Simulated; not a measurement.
# Cr6O: from a guess to a relaxed structure, part 2 of 4

The task: take a trial cell of Cr6O to zero force and stress.

DFT PBE, scalar-relativistic, plane waves, PAW. Earlier steps stand in the parts before.

## Step 3: A loose first relaxation

The input, input.yaml:

```yaml
crystal:
  lattice:
    - [4.18899223, 0.0, 0.0]
    - [0.0, 4.18899223, 0.0]
    - [0.0, 0.0, 4.18899223]
  atoms:
    - { symbol: Cr, position: [0.19750001, 0.5, 0.5], spin: 3.0 }
    - { symbol: Cr, position: [0.5, 0.19750001, 0.5], spin: 3.0 }
    - { symbol: Cr, position: [0.80249999, 0.5, 0.5], spin: 3.0 }
    - { symbol: Cr, position: [0.5, 0.80249999, 0.5], spin: 3.0 }
    - { symbol: Cr, position: [0.5, 0.5, 0.19750001], spin: 3.0 }
    - { symbol: Cr, position: [0.5, 0.5, 0.80249999], spin: 3.0 }
    - { symbol: O, position: [0.0, 0.0, 0.0] }
basis:
  ecutwfc: 420
kpoints:
  mp_grid: { grid: [4, 4, 4] }
hamiltonian:
  xc: pbe
scf:
  occupations: { method: gaussian, width: 0.1 }
  lower_state_search: "off"
output:
  forces: true
  stress: true
  eigenvalues: true
  populations: true
magnetization:
  spin_polarized: true
relax:
  adjacent_minimum: "off"
  f_tol: 0.04
  max_steps: 70
  cell: { stress_tol: 0.4 }
```

On the command line:

```
> dft run input.yaml --threads 1 --pin off --max-ram 2048MiB --backend cpu --events-out ev --progress --plain --runs-dir out
```

Output:

```text
Warning: RAYON_NUM_THREADS=1 ignored (pool sized by the plan → 1); use --threads N
Engine: dft, x86_64-unknown-linux-gnu
Pseudopotentials: kind: paw
Pseudopotential: Cr, paw, valence charge 14, recommended cutoff 420 eV (normal), Cr.paw
Pseudopotential: O, paw, valence charge 6, recommended cutoff 420 eV (normal), O.paw
Functional definition: PBE
  parameter kappa = 0.804
  parameter beta = 0.06672455060314922
  exchange = pbe_x(kappa = kappa, mu = beta*pi^2/3)
  correlation = pbe_c(beta = beta)
Crystal: 7 atoms, lattice volume = 73.507 Å³
Basis set: ecut = 420 eV, 1365 PW (Γ), exchange–correlation on 60×60×60 points (8 copies of the dense FFT grid, shifted against one another)
Bands: 65, of which v1, the nominal top of the filled ones, is band 45 counted from 1 (44 counted from 0)
Symmetry: 48 space group operations
Space group: Pm-3m (ITA 221), of the structure as read, at distance tolerance 4.2e-5 Å
Magnetic group: BNS 221.92 (UNI 1594), of the structure as read, at distance tolerance 4.2e-5 Å
k-points: 10 of 64
Non-local potential: Cr, projectors of the file, l = 0: 3, l = 1: 2, l = 2: 3, l = 3: 1
Non-local potential: O, projectors of the file, l = 0: 2, l = 1: 2, l = 2: 1
PAW form: soft (Blöchl's): semilocal exchange-correlation on the pseudo side does not see the compensation charge
PAW one-centre angular grid: Cr, 590 points (default); XC on 64 Gauss nodes
PAW one-centre angular grid: O, 110 points (default); XC on 64 Gauss nodes
Starting moments: Σ|m| = 18 μB on 6 of 7 sites
Initial wavefunctions: pseudopotential atomic-orbital guess
Functional: x = pbe(κ = 0.804, μ = 0.2195149727645171), c = pbe(β = 0.06672455060314922)
SCF iter   1: F=—  HF=-20816.798479 eV  |F-HF|=—  |Δ(HF+E_count)|=         —  Δρ=3.49e-1 (↑1.83e-1 ↓3.49e-1)  dr2=2.90e2  dr2_m=1.88e1  M=5.497 μB ∫|m|=5.505 μB  β_m=0.30  ethr=3.10e-3  ⟨swp⟩=5.8  Hψ=4745  notcnv=0  defer=7
preconditioner: auto → Kerker (q_TF=auto, 2.822 Å⁻¹)  [metal: Δε(μ)=0.035 eV  Ē_g=9.503 eV  σ=0.100 eV  W_gap=0.19  n_scr=26 (ndim 8)  ℏωp=28.1 eV  f_vac=0.000  D(μ)=8.15/eV (n_scr^D=92)]
spin=Collinear: Kerker preconditioning applied to the charge; magnetization (m = ρ↑ − ρ↓) channel mixes plain (no charge-response kernel on spin).
SCF iter   2: F=—  HF=-20782.777204 eV  |F-HF|=—  |Δ(HF+E_count)|=    3.40e1  Δρ=2.00e-1 (↑1.44e-1 ↓2.00e-1)  dr2=2.50e1  dr2_m=1.86e1  M=5.368 μB ∫|m|=5.624 μB  β_m=0.30  ethr=3.10e-3  ⟨swp⟩=4.0  Hψ=3311  notcnv=0  defer=165
Mixer restart at iter 2: flushing history
spin-set hold released at iteration 2 (the charge has settled, or the pull on large starting moments outlasts its swing): the magnetisation degrees of freedom join the quasi-Newton model from the next iteration; the mixer history was flushed
SCF iter   3: F=—  HF=-20783.309466 eV  |F-HF|=—  |Δ(HF+E_count)|=   5.32e-1  Δρ=1.46e-1 (↑1.21e-1 ↓1.46e-1)  dr2=9.91e0  dr2_m=1.08e1  M=4.804 μB ∫|m|=4.810 μB  β_m=0.65  ethr=3.10e-3  ⟨swp⟩=2.3  Hψ=1728  notcnv=0  defer=167
SCF iter   4: F=—  HF=-20793.015171 eV  |F-HF|=—  |Δ(HF+E_count)|=    9.71e0  Δρ=1.67e-1 (↑1.48e-1 ↓1.67e-1)  dr2=1.08e2  dr2_m=1.52e0  M=1.586 μB ∫|m|=1.653 μB  β_m=0.35  ethr=3.10e-3  ⟨swp⟩=4.2  Hψ=2999  notcnv=0  defer=160  recentre
SCF iter   5: F=—  HF=-20783.882775 eV  |F-HF|=—  |Δ(HF+E_count)|=    9.13e0  Δρ=4.22e-2 (↑3.98e-2 ↓4.22e-2)  dr2=1.50e0  dr2_m=9.93e-1  M=2.277 μB ∫|m|=2.277 μB  β_m=0.56  ethr=3.10e-3  ⟨swp⟩=4.2  Hψ=2544  notcnv=0  defer=173
SCF iter   6: F=—  HF=-20783.989259 eV  |F-HF|=—  |Δ(HF+E_count)|=   1.06e-1  Δρ=1.17e-2 (↑1.17e-2 ↓1.10e-2)  dr2=2.54e-1  dr2_m=2.33e-2  M=1.096 μB ∫|m|=1.098 μB  β_m=0.67  ethr=1.67e-3  ⟨swp⟩=2.5  Hψ=2049  notcnv=0  defer=171
SCF iter   7: F=—  HF=-20784.002850 eV  |F-HF|=—  |Δ(HF+E_count)|=   1.36e-2  Δρ=4.98e-3 (↑4.98e-3 ↓4.65e-3)  dr2=5.81e-2  dr2_m=2.99e-3  M=0.677 μB ∫|m|=0.679 μB  β_m=0.75  ethr=2.83e-4  ⟨swp⟩=2.1  Hψ=1801  notcnv=0  defer=170
SCF iter   8: F=—  HF=-20784.003336 eV  |F-HF|=—  |Δ(HF+E_count)|=   4.86e-4  Δρ=2.05e-3 (↑2.05e-3 ↓1.51e-3)  dr2=4.47e-3  dr2_m=8.96e-4  M=0.481 μB ∫|m|=0.482 μB  β_m=0.87  ethr=6.46e-5  ⟨swp⟩=2.0  Hψ=1548  notcnv=0  defer=170
SCF iter   9: F=—  HF=-20784.004624 eV  |F-HF|=—  |Δ(HF+E_count)|=   1.29e-3  Δρ=1.14e-3 (↑8.80e-4 ↓1.14e-3)  dr2=2.12e-4  dr2_m=6.34e-4  M=0.404 μB ∫|m|=0.404 μB  β_m=0.94  ethr=4.97e-6  ⟨swp⟩=2.1  Hψ=1505  notcnv=0  defer=170
SCF iter  10: F=—  HF=-20784.005424 eV  |F-HF|=—  |Δ(HF+E_count)|=   8.00e-4  Δρ=8.41e-4 (↑8.41e-4 ↓6.89e-4)  dr2=8.19e-5  dr2_m=3.76e-4  M=0.301 μB ∫|m|=0.302 μB  β_m=0.97  ethr=2.35e-7  ⟨swp⟩=2.4  Hψ=1934  notcnv=0  defer=170
SCF iter  11: F=—  HF=-20784.005991 eV  |F-HF|=—  |Δ(HF+E_count)|=   5.68e-4  Δρ=5.60e-4 (↑4.72e-4 ↓5.60e-4)  dr2=4.73e-4  dr2_m=1.23e-4  M=0.164 μB ∫|m|=0.165 μB  β_m=0.98  ethr=9.11e-8  ⟨swp⟩=2.6  Hψ=2160  notcnv=0  defer=170
SCF iter  12: F=—  HF=-20784.006210 eV  |F-HF|=—  |Δ(HF+E_count)|=   2.18e-4  Δρ=2.48e-4 (↑1.51e-4 ↓2.48e-4)  dr2=1.20e-4  dr2_m=6.12e-6  M=0.024 μB ∫|m|=0.025 μB  β_m=0.92  ethr=9.11e-8  ⟨swp⟩=2.9  Hψ=2121  notcnv=0  defer=170
SCF iter  13: F=—  HF=-20784.006198 eV  |F-HF|=—  |Δ(HF+E_count)|=   1.19e-5  Δρ=1.42e-4 (↑8.79e-5 ↓1.42e-4)  dr2=1.36e-5  dr2_m=5.66e-6  M=-0.040 μB ∫|m|=0.040 μB  β_m=0.85  ethr=9.11e-8  ⟨swp⟩=2.3  Hψ=1933  notcnv=0  defer=170
SCF iter  14: F=—  HF=-20784.007241 eV  |F-HF|=—  |Δ(HF+E_count)|=   1.04e-3  Δρ=3.87e-5 (↑3.87e-5 ↓3.48e-5)  dr2=2.74e-6  dr2_m=4.66e-7  M=-0.011 μB ∫|m|=0.011 μB  β_m=0.92  ethr=1.51e-8  ⟨swp⟩=2.2  Hψ=1938  notcnv=0  defer=170
SCF iter  15: F=—  HF=-20784.007243 eV  |F-HF|=—  |Δ(HF+E_count)|=   1.28e-6  Δρ=9.92e-6 (↑6.51e-6 ↓9.92e-6)  dr2=1.10e-7  dr2_m=1.21e-8  M=-0.001 μB ∫|m|=0.001 μB  β_m=0.96  ethr=3.05e-9  ⟨swp⟩=2.0  Hψ=1533  notcnv=0  defer=170
iter 16 did not close the SCF: its close was put off for a magnetic moment that had not settled (scf_convergence_deferred on its scf_iter line)
SCF iter  16: F=-20784.007243 eV  HF=-20784.007243 eV  |F-HF|=9.36e-9  |Δ(HF+E_count)|=   7.29e-8  Δρ=2.98e-6 (↑2.27e-6 ↓2.98e-6)  dr2=1.36e-8  dr2_m=4.49e-10  M=0.000 μB ∫|m|=0.000 μB  β_m=0.89  ethr=1.11e-10  ⟨swp⟩=10.9  Hψ=5492  notcnv=0
iter 17 did not close the SCF: its close was put off for a magnetic moment that had not settled (scf_convergence_deferred on its scf_iter line)
SCF iter  17: F=-20784.007243 eV  HF=-20784.007243 eV  |F-HF|=8.59e-10  |Δ(HF+E_count)|=  7.35e-10  Δρ=1.15e-6 (↑1.15e-6 ↓7.26e-7)  dr2=2.58e-9  dr2_m=2.10e-10  M=0.000 μB ∫|m|=0.000 μB  β_m=0.94  ethr=1.51e-11  ⟨swp⟩=1.8  Hψ=3309  notcnv=0
SCF iter  18: F=-20784.007243 eV  HF=-20784.007243 eV  |F-HF|=1.87e-9  |Δ(HF+E_count)|=  9.24e-10  Δρ=7.23e-7 (↑7.23e-7 ↓5.65e-7)  dr2=1.97e-9  dr2_m=1.43e-11  M=-0.000 μB ∫|m|=0.000 μB  ethr=2.87e-12  ⟨swp⟩=1.0  Hψ=2914  notcnv=0
WARN: the starting moments were not kept: the SCF closed with an absolute magnetisation of 1.6e-5 μB, where they sum to 18 μB in size (6 sites). That is at most 0.1 of that sum. Measured as dr2_m measures the in/out step, that magnetisation stands 2.7e-11 eV from none, at or under the dr2_threshold of 1.0e-7 eV: it is no larger than a step whose dr2_m would equal this threshold. The system may hold no moment; this SCF shows only that its start led to no more than that. To try another start: raise the starting moments (crystal.atoms[].spin, magnetization.per_species, magnetization.initial_magnetization, or on a non-collinear deck that types none of these the spinor_matrix: blocks that start its atoms; where the total moment is fixed, keep their sum and leave initial_magnetization as it is; typed ones take the place of any that the run laid by itself, positive ones on a crystal's lanthanoids without a Hubbard term where scf.initial_density.shell_occupations: [] is typed) or, if the notice of its spin-set hold's release reads "site moments contracting" or "site moments show no strong build", lengthen the hold (scf.mixing.spin_hold: { on: { confirm: 4 } }). Each may lead to a state that holds a moment. A second SCF, from the converged charge density, with the starting moments and any scf.initial_density.shell_occupations laid on it anew, would have followed, and was not run: the deck does not ask for one (magnetization.retry_lost_moments is false, the default). To let it run, set magnetization.retry_lost_moments: true and run the deck again, where that key's refused combinations let it; where memory then withholds it, that run's warning says so.
SCF 1 converged in 18 iterations: F = -20784.007243 eV  dr2 = 1.97e-9
relax step   1: F+E_penalty+E_count = -20784.00724281 eV  Δ(F+E_penalty+E_count) = +0.000e0 eV  max|allowed force component| = 1.834e1 eV/Å  Δτ_max = 0.0000 Å  P = +210.392 GPa  Ω = 73.507 Å³  (18 SCF iters, dr2 threshold 1.00e-7 eV, accepted)
[... from here on, the SCF cycles and remarks between the steps are left out, and one step in 2 is shown ...]
relax step   2: F+E_penalty+E_count = -20797.87225033 eV  Δ(F+E_penalty+E_count) = -1.387e1 eV  max|allowed force component| = 9.291e0 eV/Å  Δτ_max = 0.0320 Å  P = +120.345 GPa  Ω = 84.840 Å³  energy of the carried Pulay correction = -4.357e-2 eV  (17 SCF iters, dr2 threshold 7.00e-7 eV, accepted)
relax step   4: F+E_penalty+E_count = -20810.65416926 eV  Δ(F+E_penalty+E_count) = -4.378e0 eV  max|allowed force component| = 2.041e0 eV/Å  Δτ_max = 0.0329 Å  P = +25.059 GPa  Ω = 110.839 Å³  energy of the carried Pulay correction = -1.235e-1 eV  (16 SCF iters, dr2 threshold 7.00e-7 eV, accepted)
relax step   6: F+E_penalty+E_count = -20811.78214505 eV  Δ(F+E_penalty+E_count) = -2.886e-2 eV  max|allowed force component| = 3.384e-1 eV/Å  Δτ_max = 0.0060 Å  P = -0.592 GPa  Ω = 123.523 Å³  energy of the carried Pulay correction = -1.551e-1 eV  (11 SCF iters, dr2 threshold 7.00e-7 eV, accepted)
relax step   8: F+E_penalty+E_count = -20811.78740577 eV  Δ(F+E_penalty+E_count) = -5.261e-3 eV  max|allowed force component| = 5.255e-2 eV/Å  Δτ_max = 0.0035 Å  P = -0.073 GPa  Ω = 123.451 Å³  energy of the carried Pulay correction = -1.549e-1 eV  (14 SCF iters, accepted)
relax step  10: F+E_penalty+E_count = -20813.80199433 eV  Δ(F+E_penalty+E_count) = -2.014e0 eV  max|allowed force component| = 3.485e-1 eV/Å  Δτ_max = 0.0000 Å  P = +19.301 GPa  Ω = 123.450 Å³  stress off target by 1.93e1 GPa  SCF on the basis re-selected at this cell (its energy is not comparable with the rows above)  (14 SCF iters)
relax step  12: F+E_penalty+E_count = -20814.94128497 eV  Δ(F+E_penalty+E_count) = -1.935e-1 eV  max|allowed force component| = 7.280e-2 eV/Å  Δτ_max = 0.0044 Å  P = +6.945 GPa  Ω = 137.952 Å³  energy of the carried Pulay correction = -2.905e-2 eV  (13 SCF iters, dr2 threshold 7.00e-7 eV, accepted)
relax step  14: F+E_penalty+E_count = -20815.23570886 eV  Δ(F+E_penalty+E_count) = -4.454e-2 eV  max|allowed force component| = 3.993e-1 eV/Å  Δτ_max = 0.0120 Å  P = +0.163 GPa  Ω = 153.303 Å³  energy of the carried Pulay correction = -6.685e-2 eV  (14 SCF iters, dr2 threshold 7.00e-7 eV, accepted)
relax step  16: F+E_penalty+E_count = -20815.25434350 eV  Δ(F+E_penalty+E_count) = -2.679e-2 eV  max|allowed force component| = 1.237e-1 eV/Å  Δτ_max = 0.0139 Å  P = -0.067 GPa  Ω = 156.710 Å³  energy of the carried Pulay correction = -7.440e-2 eV  (13 SCF iters, dr2 threshold 7.00e-7 eV, accepted)
relax step  18: F+E_penalty+E_count = -20815.40320584 eV  Δ(F+E_penalty+E_count) = -1.490e-1 eV  max|allowed force component| = 6.930e-2 eV/Å  Δτ_max = 0.0000 Å  P = +1.220 GPa  Ω = 157.428 Å³  stress off target by 1.22e0 GPa  SCF on the basis re-selected at this cell (its energy is not comparable with the rows above)  (13 SCF iters)
relax step  20: F+E_penalty+E_count = -20815.42307511 eV  Δ(F+E_penalty+E_count) = -3.573e-4 eV  max|allowed force component| = 9.585e-2 eV/Å  Δτ_max = 0.0063 Å  P = +0.155 GPa  Ω = 164.230 Å³  energy of the carried Pulay correction = -7.926e-3 eV  (11 SCF iters, dr2 threshold 7.00e-7 eV, accepted)
relax step  22: F+E_penalty+E_count = -20815.43122340 eV  Δ(F+E_penalty+E_count) = -7.485e-3 eV  max|allowed force component| = 3.263e-2 eV/Å  Δτ_max = 0.0000 Å  P = -0.058 GPa  Ω = 164.022 Å³  stress off target by 5.78e-2 GPa  SCF on the basis re-selected at this cell (its energy is not comparable with the rows above)  (10 SCF iters)
[... 1 line left out ...]
SCF converged after 10 iterations
Magnetization: 1.7856 μB (45.8928 up, 44.1072 down)
Absolute magnetization: 2.0209 μB (∫|ρ↑−ρ↓|, with the PAW one-centre terms)
Spin contamination: 0.2683 ħ² per cell (⟨S²⟩ above its minimum at these occupations)
Per-site moments (μB) at R_I (Å): [(0.0426570485051621, 0.6692403060123808), (0.042657048505162214, 0.6692403060123808), (0.04265704850516218, 0.6692403060123808), (0.042657048505162214, 0.6692403060123808), (0.04265704850516216, 0.6692403060123808), (0.042657048505162116, 0.6692403060123808), (1.4528668763164834, 1.6313382694384968)]
Free energy (F): -20815.431223 eV
Harris-Foulkes:  -20815.431223 eV  (|F-HF|=2.93e-9)
Internal energy: -20815.373132 eV  (E = F + TS)
E sigma→0 (E₀):  -20815.402178 eV
Entropy (-TS):   -0.058092 eV (-8.299 meV/atom)
Fermi energy:    5.896258 eV
--- Per-component energies (eV) ---
  E_band       = -1966.441726
  E_kinetic    = 2248.559580
  E_local      = -15735.799114  (includes V_loc(G=0)·N_el)
  E_nonlocal   = 577.266985
  E_hartree    = 6818.610756
  E_xc         = -893.594250
  E_vxc        = -1138.306199  (∫ρ·V_xc dr)
  E_paw        = -7375.725998  (= ΣΔE_a)
  E_vpaw       = -1555.389095  (= ΣTr[D̂ρ^β])
  E_aug_tail   = 0.004468  (compensation charges beyond the density's cutoff)
  E_ewald      = -6454.695558
  E_smearing   = -0.058092  (= −TS)
  E_closure    = 0.000000  (closes the sum)
  Σ components = -20815.431223   (vs F -20815.431223, Δ=0.00e0)
--- Forces (eV/Å), atoms counted from 1 ---
  atom   1  Cr    -0.03263303    -0.00000000     0.00000000
  atom   2  Cr    -0.00000000    -0.03263303     0.00000000
  atom   3  Cr     0.03263303     0.00000000    -0.00000000
  atom   4  Cr     0.00000000     0.03263303    -0.00000000
  atom   5  Cr     0.00000000    -0.00000000    -0.03263303
  atom   6  Cr    -0.00000000     0.00000000     0.03263303
  atom   7  O     -0.00000000    -0.00000000    -0.00000000
  max |Σ_I F_I| component: 6.94e-18 eV/Å
--- Stress (GPa, compression-positive) ---
       -0.057811      -0.000000       0.000000
       -0.000000      -0.057811      -0.000000
        0.000000      -0.000000      -0.057811
  P = ⅓ Tr σ = -0.0578 GPa (-0.578 kbar)
--- Band table (eV; the first three rows and the last of 20) ---
[... 4 lines left out ...]
--- Relaxed structure (19 steps of the walk, 18 accepted, 3 SCFs on fresh bases) ---
  F+E_penalty+E_count = -20815.43122340 eV   max|allowed force component| = 3.263e-2 eV/Å   (the final SCF, on the basis selected at the relaxed cell)
  cell:  # Å, volume = 164.0223 Å³
    - [5.473952172770551, 1.0674742566107248e-33, 3.210071319741524e-33]
    - [-2.688089134944385e-33, 5.473952172770551, -7.703719777548943e-34]
    - [3.8537406797357865e-34, -1.0271626370065257e-33, 5.473952172770551]
  atoms:
    - { symbol: Cr, position: [0.14819281303905185, 0.5, 0.5] }
    - { symbol: Cr, position: [0.5, 0.14819281303905185, 0.5] }
    - { symbol: Cr, position: [0.8518071869609481, 0.5, 0.5] }
    - { symbol: Cr, position: [0.5, 0.8518071869609481, 0.5] }
    - { symbol: Cr, position: [0.5, 0.5, 0.14819281303905185] }
    - { symbol: Cr, position: [0.5, 0.5, 0.8518071869609481] }
    - { symbol: O, position: [-1.153605378922505e-18, 3.4016568865663357e-19, 8.134396902658621e-19] }
--- Löwdin populations: 7 sites ---
  site symbol       q [e]    m [muB]
     0     Cr     13.8492     0.0590
     1     Cr     13.8492     0.0590
     2     Cr     13.8492     0.0590
     3     Cr     13.8492     0.0590
     4     Cr     13.8492     0.0590
     5     Cr     13.8492     0.0590
     6      O      6.4070     1.4892
  spilling = 0.005531 (of n_electrons = 90.000000)
```

It took 2.7 min on 1 thread of Intel Xeon 6975P-C (Granite Rapids), shared host; peak memory 0.63 GiB.

The steps of the relaxation:

| step | energy from step 1 (eV/cell) | largest force component (eV/Å) | pressure (GPa) | volume (Å³) |
| --- | --- | --- | --- | --- |
| 1 | 0.0000 | 18.3433 | 210.39 | 73.51 |
| 2 | -13.8650 | 9.2909 | 120.35 | 84.84 |
| 3 | -22.2685 | 4.6525 | 64.89 | 97.29 |
| 4 | -26.6469 | 2.0406 | 25.06 | 110.84 |
| 5 | -27.7460 | 0.6056 | 2.78 | 121.63 |
| 6 | -27.7749 | 0.3384 | -0.59 | 123.52 |
| 7 | -27.7465 | 0.9811 | 2.69 | 122.74 |
| 8 | -27.7802 | 0.0525 | -0.07 | 123.45 |
| 9 | -27.7803 | 0.0041 | 0.00 | 123.45 |
| 10 | -29.7948 | 0.3485 | 19.30 | 123.45 |
| 11 | -30.7405 | 0.0325 | 9.78 | 134.07 |
| 12 | -30.9340 | 0.0728 | 6.94 | 137.95 |
| 13 | -31.1839 | 0.4041 | 1.08 | 148.91 |
| 14 | -31.2285 | 0.3993 | 0.16 | 153.30 |
| 15 | -31.2203 | 0.4515 | -0.19 | 160.72 |
| 16 | -31.2471 | 0.1237 | -0.07 | 156.71 |
| 17 | -31.2469 | 0.0094 | -0.03 | 157.43 |
| 18 | -31.3960 | 0.0693 | 1.22 | 157.43 |
| 19 | -31.4155 | 0.1477 | 0.11 | 162.03 |
| 20 | -31.4158 | 0.0959 | 0.15 | 164.23 |
| 21 | -31.4165 | 0.0261 | -0.04 | 164.02 |
| 22 | -31.4240 | 0.0326 | -0.06 | 164.02 |

Step 1 is the start. Steps 10, 18, 22 each repeat the geometry before them on a plane-wave basis chosen anew, so the energy can jump there without any move. Step 7 was tried and not accepted. The walk judges its steps with a correction for the finite basis (Pulay term) that this column leaves out, so accepted steps can climb here and lower ones be refused.

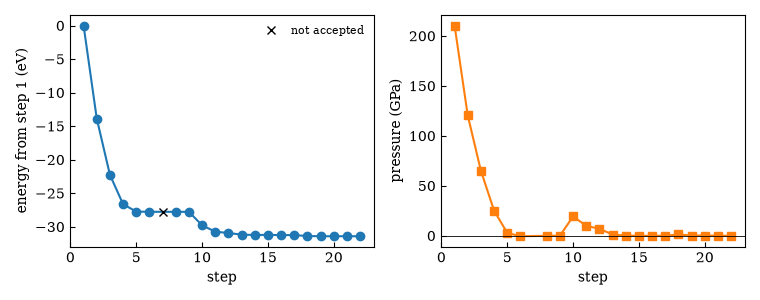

Energy and pressure along the relaxation.

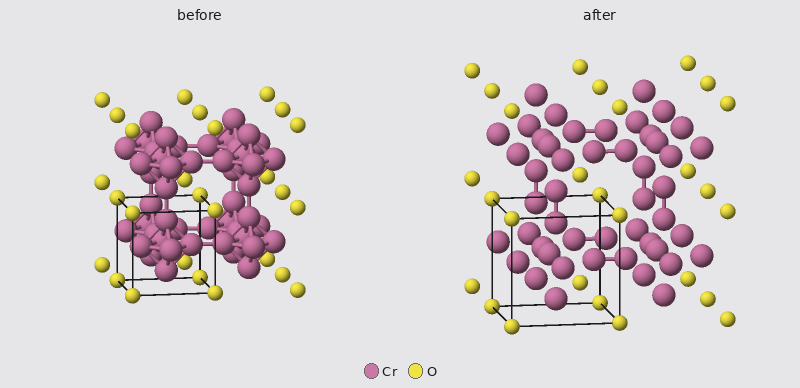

Before and after, at one scale.

|  | before | after | change |
| --- | --- | --- | --- |
| a (Å) | 4.189 | 5.474 | +30.7 % |
| b (Å) | 4.189 | 5.474 | +30.7 % |
| c (Å) | 4.189 | 5.474 | +30.7 % |
| volume (Å³/atom) | 10.50 | 23.43 | +123.1 % |
| shortest distance (Å) | 1.655 | 1.622 | -1.9 % |
| space group (0.01 Å) | Pm-3m | Pm-3m | same |

The run keeps the 48 symmetry operations of the start, so it could not have lowered the symmetry.

Per atom:

```
atom  moment in the atom's sphere (μB)  Löwdin electrons
 Cr1                              0.04             13.85
 Cr2                              0.04             13.85
 Cr3                              0.04             13.85
 Cr4                              0.04             13.85
 Cr5                              0.04             13.85
 Cr6                              0.04             13.85
  O7                              1.45              6.41
```

The Löwdin counts miss 0.50 of the 90 electrons, which the atomic orbitals do not span, so they are no charges.

[end of part 2 of 4]
